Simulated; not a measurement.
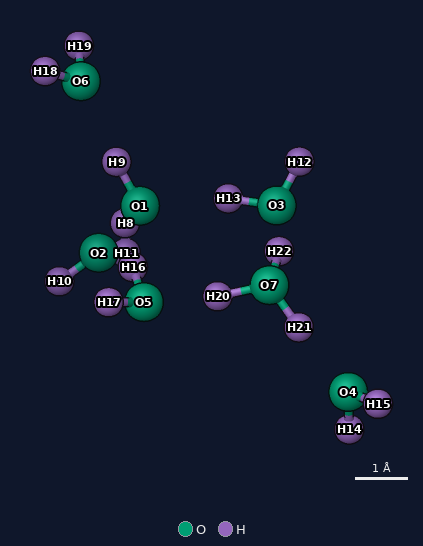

The starting structure (ball-and-stick view, seen at a tilt; atoms are numbered from 1 in the order of the input). Bond lengths as drawn: H–O 0.96 to 1.04 Å.

**H15O7 (charge +1): geometry relaxation (part 1 of 2)**

H15O7, charge +1, computed with RKS PBE0-D4/def2-SVP.

Figures and captions count atoms from 1; the log counts them from 0 in places.

### Input
```yaml
crystal:
  periodic: [false, false, false]
  atoms:
    - { symbol: O, position_ang: [-0.31995251, 0.01334008, 1.44428811] }
    - { symbol: O, position_ang: [1.77991564, 0.11854616, 3.15453382] }
    - { symbol: O, position_ang: [-0.0581315, -1.73771394, -0.5753264] }
    - { symbol: O, position_ang: [1.6017531, 0.08479983, -4.12410791] }
    - { symbol: O, position_ang: [-0.21196259, 1.80315204, -0.55809681] }
    - { symbol: O, position_ang: [-2.59746229, -0.34691248, 2.88519334] }
    - { symbol: O, position_ang: [-0.2401267, 0.0321191, -2.31624006] }
    - { symbol: H, position_ang: [0.44180359, 0.05831584, 2.0619396] }
    - { symbol: H, position_ang: [-1.12585934, -0.07931693, 1.99616251] }
    - { symbol: H, position_ang: [2.14493557, 0.91040675, 3.55701837] }
    - { symbol: H, position_ang: [2.41535487, -0.58421788, 3.31136931] }
    - { symbol: H, position_ang: [-0.60132262, -2.52884919, -0.54484033] }
    - { symbol: H, position_ang: [-0.17819921, -1.24017285, 0.26985469] }
    - { symbol: H, position_ang: [2.54659838, 0.22801632, -4.02917165] }
    - { symbol: H, position_ang: [1.40070888, 0.09891058, -5.06348855] }
    - { symbol: H, position_ang: [-0.30240549, 1.29646522, 0.28415892] }
    - { symbol: H, position_ang: [-0.78706134, 2.57069848, -0.52060655] }
    - { symbol: H, position_ang: [-3.29359167, 0.29913558, 3.02960291] }
    - { symbol: H, position_ang: [-2.66756423, -0.98015791, 3.60435835] }
    - { symbol: H, position_ang: [-0.24524269, 0.85502473, -1.69103253] }
    - { symbol: H, position_ang: [0.50195174, 0.06521701, -2.9875886] }
    - { symbol: H, position_ang: [-0.1716796, -0.79234654, -1.68971052] }
total_charge: 1
basis:
  gaussian: { orbitals: def2-SVP }
hamiltonian:
  xc: pbe0
  dispersion: d4
relax:
  f_tol: 0.004
  max_steps: 80
```

Command:
```bash
dft run input.yaml --threads 8 --pin off --max-ram 22528MiB --backend cpu --events-out ev --progress --plain --runs-dir out
```

### Output
```
The last accepted step is kept in [file] (removed where the run ends without a failure and the disk answers)
Engine: dft, aarch64-unknown-linux-gnu
Functional definition: PBE0
  parameter a = 0.25
  parameter kappa = 0.804
  parameter beta = 0.06672455060314922
  exchange = (1 - a)*pbe_x(kappa = kappa, mu = beta*pi^2/3) + a*exact_x
  correlation = pbe_c(beta = beta)
1811 factors; integrals over basis functions are off by at most 5.2e-4 eV
mean field evaluation 1: about -14517.8914 eV, gradient 1.2e2 eV
mean field evaluation 2: about -14504.3457 eV, gradient 1.5e2 eV
mean field evaluation 4: about -14543.4014 eV, gradient 4.3e0 eV
mean field evaluation 8: about -14543.4274 eV, gradient 2.1e-1 eV
mean field evaluation 16: about -14543.4275 eV, gradient 4.1e-5 eV
mean field -14543.42748928 eV, -534.4611023417 hartree, gradient 4.1e-5 eV, S^2 0.000000; 0 other end points of the search recorded, 0 dependent functions left out
the calculation of the forces begins
reference -14543.42752931 eV, -534.4611038128 hartree; 35, 35 occupied and 138, 138 virtual orbitals, 1811 factors
relax step   1: F+E_penalty+E_count = -14543.60814766 eV  Δ(F+E_penalty+E_count) = +0.000e0 eV  max|allowed force component| = 3.268e-1 eV/Å  Δτ_max = 0.0000 Å  (26 SCF iters, accepted)
these checks for a lower state are left out or cut short: starts, cluster_reference, orbital_swaps, neighbouring_geometries, increment
1811 factors; integrals over basis functions are off by at most 5.3e-4 eV
mean field -14543.44111665 eV, -534.4616031386 hartree, gradient 2.0e-5 eV, S^2 0.000000; 0 other end points of the search recorded, 0 dependent functions left out
[... from here on the field's lines of each further geometry are left out, up to the last ...]
relax step   2: F+E_penalty+E_count = -14543.62344885 eV  Δ(F+E_penalty+E_count) = -1.530e-2 eV  max|allowed force component| = 2.068e-1 eV/Å  Δτ_max = 0.0493 Å  (26 SCF iters, accepted)
relax step   3: F+E_penalty+E_count = -14543.62631294 eV  Δ(F+E_penalty+E_count) = -2.864e-3 eV  max|allowed force component| = 5.046e-1 eV/Å  Δτ_max = 0.0896 Å  (28 SCF iters, accepted)
relax step   4: F+E_penalty+E_count = -14543.63321869 eV  Δ(F+E_penalty+E_count) = -6.906e-3 eV  max|allowed force component| = 2.194e-2 eV/Å  Δτ_max = 0.0354 Å  (26 SCF iters, accepted)
relax step   5: F+E_penalty+E_count = -14543.63272389 eV  Δ(F+E_penalty+E_count) = +4.948e-4 eV  max|allowed force component| = 3.214e-2 eV/Å  Δτ_max = 0.0519 Å  (26 SCF iters, rejected (line search))
relax step   6: F+E_penalty+E_count = -14543.63394960 eV  Δ(F+E_penalty+E_count) = -7.309e-4 eV  max|allowed force component| = 6.953e-3 eV/Å  Δτ_max = 0.0260 Å  (26 SCF iters, accepted)
relax step   7: F+E_penalty+E_count = -14543.63421562 eV  Δ(F+E_penalty+E_count) = -2.660e-4 eV  max|allowed force component| = 5.395e-2 eV/Å  Δτ_max = 0.0378 Å  (26 SCF iters, accepted)
relax step   8: F+E_penalty+E_count = -14543.63434041 eV  Δ(F+E_penalty+E_count) = -1.248e-4 eV  max|allowed force component| = 1.129e-2 eV/Å  Δτ_max = 0.0157 Å  (26 SCF iters, accepted)
relax step   9: F+E_penalty+E_count = -14543.63444439 eV  Δ(F+E_penalty+E_count) = -1.040e-4 eV  max|allowed force component| = 4.294e-3 eV/Å  Δτ_max = 0.0224 Å  (26 SCF iters, accepted)
relax step  10: F+E_penalty+E_count = -14543.63446561 eV  Δ(F+E_penalty+E_count) = -2.123e-5 eV  max|allowed force component| = 1.917e-2 eV/Å  Δτ_max = 0.0152 Å  (25 SCF iters, accepted)
relax step  11: F+E_penalty+E_count = -14543.63448494 eV  Δ(F+E_penalty+E_count) = -1.932e-5 eV  max|allowed force component| = 6.786e-3 eV/Å  Δτ_max = 0.0055 Å  (21 SCF iters, accepted)
relax step  12: F+E_penalty+E_count = -14543.63450692 eV  Δ(F+E_penalty+E_count) = -2.199e-5 eV  max|allowed force component| = 4.451e-3 eV/Å  Δτ_max = 0.0137 Å  (27 SCF iters, accepted)
relax step  13: F+E_penalty+E_count = -14543.63451883 eV  Δ(F+E_penalty+E_count) = -1.191e-5 eV  max|allowed force component| = 9.495e-3 eV/Å  Δτ_max = 0.0194 Å  (25 SCF iters, accepted)
relax step  14: F+E_penalty+E_count = -14543.63452399 eV  Δ(F+E_penalty+E_count) = -5.159e-6 eV  max|allowed force component| = 3.474e-3 eV/Å  Δτ_max = 0.0025 Å  (19 SCF iters, accepted)
relax step  15: F+E_penalty+E_count = -14543.63452715 eV  Δ(F+E_penalty+E_count) = -3.163e-6 eV  max|allowed force component| = 1.666e-3 eV/Å  Δτ_max = 0.0055 Å  (21 SCF iters, accepted)
relax step  16: F+E_penalty+E_count = -14543.63452951 eV  Δ(F+E_penalty+E_count) = -2.353e-6 eV  max|allowed force component| = 1.604e-3 eV/Å  Δτ_max = 0.0087 Å  (21 SCF iters, accepted)
the calculation of the forces begins
reference -14543.44932988 eV, -534.4619049691 hartree; 35, 35 occupied and 138, 138 virtual orbitals, 1811 factors
relax step  17: F+E_penalty+E_count = -14543.63453100 eV  Δ(F+E_penalty+E_count) = -1.499e-6 eV  max|allowed force component| = 1.146e-3 eV/Å  Δτ_max = 0.0071 Å  (20 SCF iters, accepted)
1811 factors; integrals over basis functions are off by at most 5.4e-4 eV
mean field evaluation 128: about -14543.4516 eV, gradient 3.5e-1 eV
```

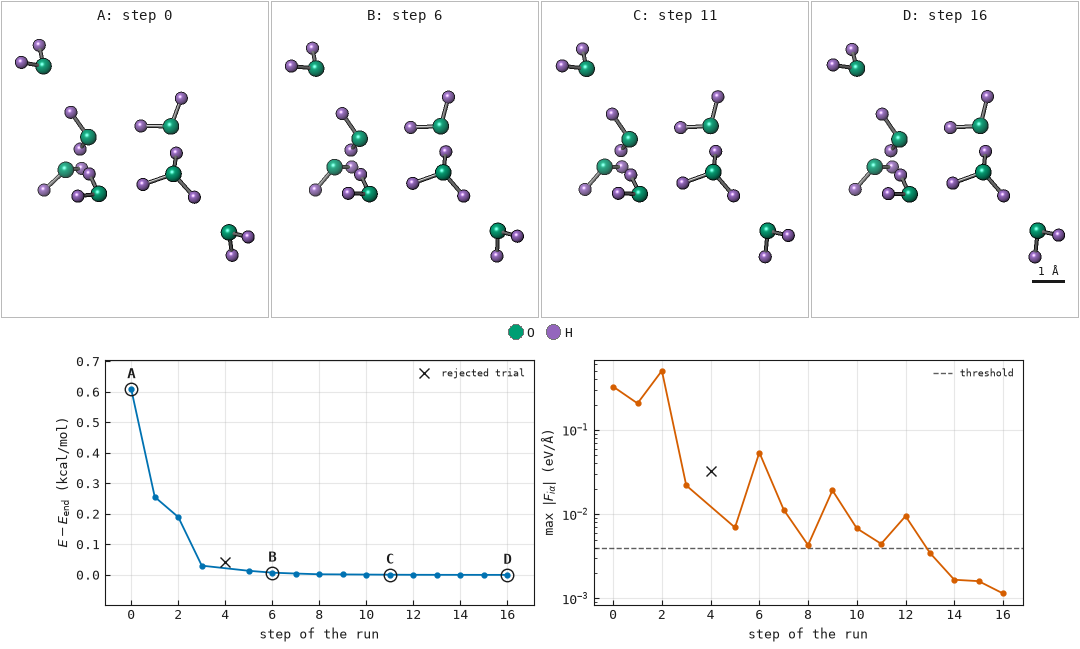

Frames of the relaxation (ball-and-stick view, seen at a tilt) above the curves, on which the letters mark them (the first geometry is step 0 here and step 1 in the log).

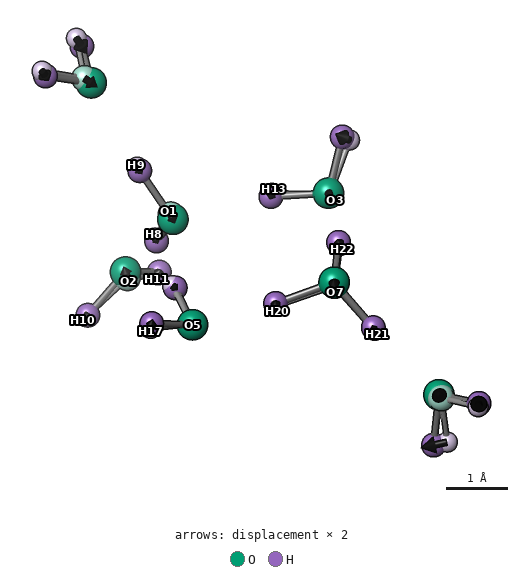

Start (faint) and end (solid) with the displacements as black arrows, magnified 2 times (ball-and-stick view, seen at a tilt). The two geometries are laid on each other by the best rigid fit. Over 16 geometry steps the energy falls by 0.61 kcal/mol. The largest force component goes from 0.33 to 0.0011 eV/Å. The line search rejected the trial step at point 4 (counted from 0) and went back. The largest move after the best rigid fit is that of H14, 0.23 Å. Largest moves by element: H 0.23 Å, O 0.16 Å. Among the contacts that change: O1–H8 0.982 → 0.989 Å, O3–H13 0.988 → 0.994 Å, O7–H22 1.038 → 1.043 Å. Among the angles that change: H21–O7–H22 112.5° → 110.2°, H20–O7–H21 112.5° → 110.4°. (Atoms are counted from 1 in the order of the input.)

```
mean field -14543.44929089 eV, -534.4619035361 hartree, gradient 2.1e-5 eV, S^2 0.000000; 1 other end points of the search recorded, 0 dependent functions left out
the calculation of the forces begins
reference -14543.44932988 eV, -534.4619049691 hartree; 35, 35 occupied and 138, 138 virtual orbitals, 1811 factors
Total energy: -14543.63457000 eV, -534.4687124178 hartree
Atom 0 at    -0.270961     0.048982     1.384802 Å, force     0.000670     0.000109    -0.000279 eV/Å
Atom 1 at     1.690248     0.085211     3.193742 Å, force     0.000185    -0.000398     0.000119 eV/Å
Atom 2 at    -0.105401    -1.718086    -0.583374 Å, force    -0.000333    -0.000606     0.000280 eV/Å
Atom 3 at     1.644893     0.012704    -3.989210 Å, force    -0.000851    -0.000195     0.001146 eV/Å
Atom 4 at    -0.212734     1.809335    -0.596695 Å, force    -0.000788     0.000147     0.000301 eV/Å
Atom 5 at    -2.495597    -0.382270     2.802428 Å, force    -0.000219    -0.000183     0.000227 eV/Å
Atom 6 at    -0.323979     0.027789    -2.334850 Å, force     0.000457    -0.000189    -0.000333 eV/Å
Atom 7 at     0.481935     0.076879     2.024860 Å, force    -0.000596    -0.000000    -0.000021 eV/Å
Atom 8 at    -1.085249    -0.058866     1.933813 Å, force     0.000133    -0.000019     0.000433 eV/Å
Atom 9 at     2.115888     0.886700     3.518824 Å, force     0.000062     0.000117     0.000114 eV/Å
Atom 10 at     2.355618    -0.607147     3.278642 Å, force    -0.000198     0.000423    -0.000012 eV/Å
Atom 11 at    -0.736955    -2.441785    -0.503788 Å, force     0.000269     0.000266    -0.000297 eV/Å
Atom 12 at    -0.160170    -1.183917     0.252993 Å, force     0.000104     0.000014    -0.000102 eV/Å
Atom 13 at     2.518131     0.405826    -3.879468 Å, force     0.000583     0.000034    -0.000416 eV/Å
Atom 14 at     1.485719    -0.026610    -4.939663 Å, force     0.000214     0.000174    -0.000771 eV/Å
Atom 15 at    -0.255374     1.286860     0.246834 Å, force     0.000257    -0.000084    -0.000150 eV/Å
Atom 16 at    -0.858183     2.521423    -0.527897 Å, force     0.000395     0.000078    -0.000170 eV/Å
Atom 17 at    -3.164168     0.277886     3.018642 Å, force     0.000213    -0.000213    -0.000012 eV/Å
Atom 18 at    -2.493351    -0.988730     3.552135 Å, force    -0.000040     0.000283    -0.000270 eV/Å
Atom 19 at    -0.309959     0.851891    -1.705296 Å, force     0.000066     0.000217     0.000023 eV/Å
Atom 20 at     0.463783     0.049263    -2.958716 Å, force    -0.000192    -0.000218     0.000470 eV/Å
Atom 21 at    -0.251674    -0.788879    -1.690489 Å, force    -0.000389     0.000243    -0.000278 eV/Å
Dipole moment:     0.152755     0.181210     0.259950 e Å
```

### Trajectory as extended XYZ (Å, eV, eV/Å), 17 frames, from step=1 to step=17
```
22
Properties=species:S:1:pos:R:3:forces:R:3 step=1 energy=-14543.60815
O    -0.3200    0.0133    1.4443   -0.0168   0.0154  -0.3175
O     1.7799    0.1185    3.1545   -0.3268  -0.0248  -0.1818
O    -0.0581   -1.7377   -0.5753    0.1610   0.1320  -0.1681
O     1.6018    0.0848   -4.1241   -0.2270  -0.0413   0.2774
O    -0.2120    1.8032   -0.5581    0.1723  -0.1230  -0.1784
O    -2.5975   -0.3469    2.8852    0.2625  -0.0035  -0.2646
O    -0.2401    0.0321   -2.3162   -0.1350  -0.0074  -0.0303
H     0.4418    0.0583    2.0619    0.1406  -0.0006   0.1451
H    -1.1259   -0.0793    1.9962   -0.1455  -0.0199   0.1339
H     2.1449    0.9104    3.5570    0.1160   0.0715   0.0760
H     2.4154   -0.5842    3.3114    0.1356  -0.0485   0.0562
H    -0.6013   -2.5288   -0.5448   -0.1230  -0.1045   0.0554
H    -0.1782   -1.2402    0.2699   -0.0209   0.0720   0.1324
H     2.5466    0.2280   -4.0292    0.1531   0.0268  -0.0608
H     1.4007    0.0989   -5.0635    0.0348   0.0141  -0.1619
H    -0.3024    1.2965    0.2842   -0.0185  -0.0759   0.1322
H    -0.7871    2.5707   -0.5206   -0.1268   0.0986   0.0575
H    -3.2936    0.2991    3.0296   -0.1135   0.0555   0.0891
H    -2.6676   -0.9802    3.6044   -0.0703  -0.0445   0.1321
H    -0.2452    0.8550   -1.6910    0.0183   0.0285   0.0611
H     0.5020    0.0652   -2.9876    0.1082   0.0011  -0.0380
H    -0.1717   -0.7923   -1.6897    0.0219  -0.0215   0.0529
22
Properties=species:S:1:pos:R:3:forces:R:3 step=2 energy=-14543.62345
O    -0.3159    0.0131    1.4279    0.0293   0.0136  -0.2068
O     1.7466    0.1131    3.1544   -0.1185   0.0076  -0.0492
O    -0.0635   -1.7348   -0.5718    0.0748  -0.0287  -0.1302
O     1.6059    0.0810   -4.0973   -0.0876  -0.0198   0.1280
O    -0.2131    1.7982   -0.5557    0.0781   0.0322  -0.1353
O    -2.5797   -0.3554    2.8525    0.0784   0.0337  -0.1058
O    -0.2475    0.0307   -2.3116   -0.1089  -0.0055  -0.0600
H     0.4410    0.0548    2.0548    0.1028   0.0057   0.1049
H    -1.1267   -0.0834    1.9754   -0.1165  -0.0180   0.0939
H     2.1353    0.9143    3.5217    0.0337  -0.0232   0.0055
H     2.4006   -0.5813    3.2855    0.0392   0.0124   0.0182
H    -0.6397   -2.5054   -0.5246   -0.0201   0.0284   0.0359
H    -0.1574   -1.2260    0.2718   -0.0548   0.0521   0.0989
H     2.5514    0.2358   -4.0037    0.0395   0.0096  -0.0468
H     1.4080    0.1020   -5.0396    0.0328   0.0092  -0.0458
H    -0.2816    1.2819    0.2847   -0.0463  -0.0603   0.1034
H    -0.8192    2.5447   -0.5042   -0.0218  -0.0255   0.0344
H    -3.2495    0.3145    3.0308    0.0031  -0.0307   0.0356
H    -2.6341   -0.9763    3.5867   -0.0324   0.0022   0.0430
H    -0.2523    0.8523   -1.6844    0.0104   0.0437   0.0559
H     0.5055    0.0627   -2.9723    0.0681   0.0028  -0.0291
H    -0.1815   -0.7922   -1.6828    0.0170  -0.0417   0.0514
22
Properties=species:S:1:pos:R:3:forces:R:3 step=3 energy=-14543.62631
O    -0.3065    0.0144    1.4086    0.0060   0.0048   0.0065
O     1.6801    0.0999    3.1821    0.5046   0.2545   0.1716
O    -0.0691   -1.7325   -0.5644   -0.0677  -0.0933   0.0160
O     1.6169    0.0671   -4.0502    0.0915   0.0147  -0.0425
O    -0.2084    1.7904   -0.5521   -0.0599   0.0956   0.0087
O    -2.5527   -0.3674    2.7975   -0.2254   0.1937   0.1808
O    -0.2617    0.0258   -2.3053   -0.0343   0.0038  -0.0573
H     0.4385    0.0519    2.0581    0.0047   0.0014  -0.0224
H    -1.1312   -0.0893    1.9435    0.0099  -0.0004   0.0093
H     2.1333    0.9236    3.4360   -0.2846  -0.3600  -0.1265
H     2.3750   -0.5737    3.2325   -0.2191   0.1047  -0.0290
H    -0.6930   -2.4677   -0.5016    0.0823   0.1070  -0.0085
H    -0.1516   -1.2016    0.2727   -0.0126  -0.0264  -0.0101
H     2.5574    0.2620   -3.9575   -0.0714  -0.0139  -0.0003
H     1.4235    0.1117   -4.9946   -0.0023  -0.0041   0.0435
H    -0.2682    1.2551    0.2827   -0.0154   0.0149  -0.0003
H    -0.8598    2.5007   -0.4892    0.0798  -0.0988  -0.0102
H    -3.1657    0.3424    3.0458    0.1881  -0.2034  -0.1090
H    -2.5755   -0.9748    3.5481    0.0267   0.0090  -0.0669
H    -0.2614    0.8471   -1.6735    0.0054   0.0245   0.0144
H     0.5083    0.0552   -2.9501   -0.0178   0.0067   0.0141
H    -0.1957   -0.7957   -1.6707    0.0115  -0.0350   0.0182
22
Properties=species:S:1:pos:R:3:forces:R:3 step=4 energy=-14543.63322
O    -0.2976    0.0201    1.4003   -0.0039  -0.0062  -0.0106
O     1.6864    0.1050    3.1810    0.0007  -0.0159  -0.0067
O    -0.0597   -1.7303   -0.5766   -0.0029  -0.0105  -0.0052
O     1.6216    0.0477   -4.0337   -0.0219  -0.0061   0.0069
O    -0.1932    1.7935   -0.5637   -0.0022   0.0033  -0.0078
O    -2.5382   -0.3525    2.8143    0.0140  -0.0130  -0.0065
O    -0.2924    0.0269   -2.3113    0.0005  -0.0067  -0.0186
H     0.4507    0.0595    2.0449    0.0193   0.0033   0.0022
H    -1.1169   -0.0786    1.9430   -0.0123   0.0005   0.0119
H     2.1226    0.9172    3.4620    0.0021   0.0071   0.0053
H     2.3589   -0.5820    3.2541   -0.0056   0.0057   0.0052
H    -0.6829   -2.4634   -0.5238   -0.0043  -0.0148   0.0116
H    -0.1471   -1.2065    0.2633   -0.0019   0.0080   0.0070
H     2.5492    0.2887   -3.9357    0.0111   0.0058   0.0095
H     1.4297    0.0924   -4.9775    0.0002  -0.0017  -0.0070
H    -0.2589    1.2618    0.2730   -0.0001  -0.0019   0.0052
H    -0.8526    2.4938   -0.5118   -0.0070   0.0192   0.0095
H    -3.1646    0.3366    3.0621   -0.0111   0.0156   0.0023
H    -2.5771   -0.9936    3.5335    0.0033  -0.0033  -0.0011
H    -0.2759    0.8480   -1.6753    0.0078  -0.0063  -0.0001
H     0.4822    0.0557   -2.9491    0.0048   0.0016  -0.0072
H    -0.2120   -0.7955   -1.6745    0.0093   0.0164  -0.0059
22
Properties=species:S:1:pos:R:3:forces:R:3 step=5 energy=-14543.63272 accepted=F
O    -0.2908    0.0220    1.3928   -0.0177   0.0097   0.0145
O     1.6878    0.1005    3.1819    0.0011   0.0047   0.0008
O    -0.0763   -1.7366   -0.5767   -0.0048   0.0244  -0.0029
O     1.6205    0.0232   -4.0238    0.0064  -0.0027   0.0023
O    -0.2043    1.8024   -0.5702   -0.0062  -0.0065  -0.0046
O    -2.5256   -0.3543    2.8065   -0.0088   0.0017   0.0074
O    -0.2899    0.0280   -2.3237    0.0016   0.0001  -0.0070
H     0.4609    0.0587    2.0336    0.0019  -0.0015  -0.0009
H    -1.1082   -0.0772    1.9399    0.0209   0.0032  -0.0107
H     2.1164    0.9129    3.4741   -0.0015   0.0010   0.0022
H     2.3575   -0.5864    3.2755   -0.0004  -0.0058   0.0003
H    -0.6862   -2.4787   -0.4977   -0.0003   0.0037  -0.0321
H    -0.1552   -1.2046    0.2587    0.0153   0.0035  -0.0018
H     2.5282    0.3243   -3.9042    0.0025   0.0017  -0.0250
H     1.4340    0.0804   -4.9684    0.0214   0.0032   0.0022
H    -0.2632    1.2686    0.2651    0.0116  -0.0122   0.0069
H    -0.8513    2.5132   -0.4999    0.0061  -0.0088  -0.0229
H    -3.1505    0.3364    3.0562    0.0055  -0.0097   0.0000
H    -2.5626   -0.9960    3.5254   -0.0012   0.0060  -0.0043
H    -0.2778    0.8484   -1.6914   -0.0131   0.0161   0.0189
H     0.4871    0.0525   -2.9641   -0.0268  -0.0009   0.0250
H    -0.2178   -0.7932   -1.6915   -0.0134  -0.0308   0.0318
```

Time and hardware: the PBE0-D4/def2-SVP relaxation behind this (22 atoms in its input) took 34 s of wall time on 8 threads of Arm Neoverse V2, with a peak memory of 0.51 GiB. The host was shared, and the program was a development build.
